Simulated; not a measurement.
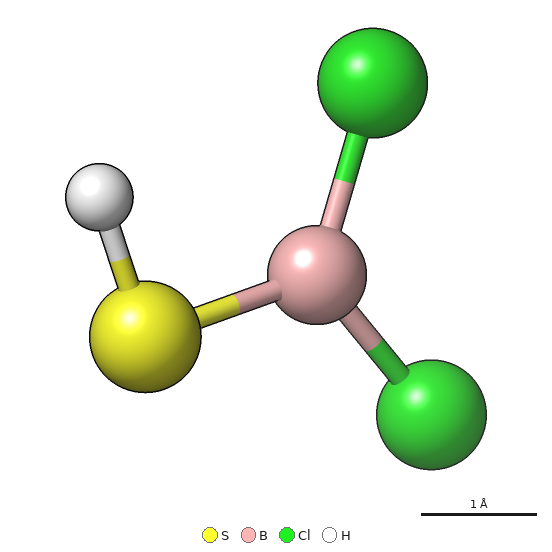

Starting geometry of the run.

The calculation was set up as follows.

```yaml
crystal:
  periodic: [false, false, false]
  atoms:
    - {symbol: S, position_ang: [-0.116379, 1.375625, 0.225186]}
    - {symbol: B, position_ang: [0.242098, -0.374247, 0.179010]}
    - {symbol: Cl, position_ang: [1.348675, -1.003724, 1.374284]}
    - {symbol: Cl, position_ang: [-0.465063, -1.452836, -0.999269]}
    - {symbol: H, position_ang: [-0.959431, 1.381581, -0.820611]}
basis:
  gaussian: {orbitals: "6-31G*"}
magnetization: {spin_polarized: true, initial_magnetization: 0}
hamiltonian: {xc: {name: BLYP}}
md: {timestep: 0.5 fs, n_steps: 50, ensemble: nvt_langevin, temperature: 1000, initial_velocities: maxwell_boltzmann, friction: 0.01, seed: 197}
```

Command:

```sh
dft run in.yaml --threads 4 --pin off --events-out ev --progress --plain --max-ram 10444MiB
```

Output (its end):

```
mean field -36573.77025924 eV, -1344.0612664353 hartree, gradient 1.6e-5 eV, S^2 0.000000; 0 other end points of the search recorded, 0 dependent functions left out
the calculation of the forces begins
reference -36573.77055019 eV, -1344.0612771276 hartree; 28, 28 occupied and 46, 46 virtual orbitals, 849 factors
849 factors; their error is unknown
mean field -36573.77025924 eV, -1344.0612664353 hartree, gradient 1.6e-5 eV, S^2 0.000000; 1 other end points of the search recorded, 0 dependent functions left out
the calculation of the forces begins
reference -36573.77055019 eV, -1344.0612771276 hartree; 28, 28 occupied and 46, 46 virtual orbitals, 849 factors
md step    50: t =    25.00 fs  T =   677.1 K  F+E_penalty+E_count = -36573.77025924 eV  E_kin = 0.437605 eV  (29 SCF iters)
Total energy: -36573.77055019 eV, -1344.0612771276 hartree
Atom 0 at    -0.141609     1.431068     0.329391 Å, force    -0.279959    -0.672304    -1.181272 eV/Å
Atom 1 at     0.341383    -0.324799     0.071837 Å, force     0.794502     0.501850     2.752988 eV/Å
Atom 2 at     1.413378    -1.119881     1.357873 Å, force    -0.260099     0.663446    -0.796602 eV/Å
Atom 3 at    -0.476689    -1.373687    -0.981450 Å, force    -0.685099    -1.063526    -1.506702 eV/Å
Atom 4 at    -1.016136     1.295142    -0.761700 Å, force     0.430656     0.570534     0.731588 eV/Å
Dipole moment:    -0.222763     0.154369    -0.260190 e Å
```

The calculation finished and met its thresholds.

Timing: the calculation behind this (5 atoms in its input) took 45 s of wall time on 4 threads of Arm Neoverse V1. The host was shared with other jobs. The program was a development build.
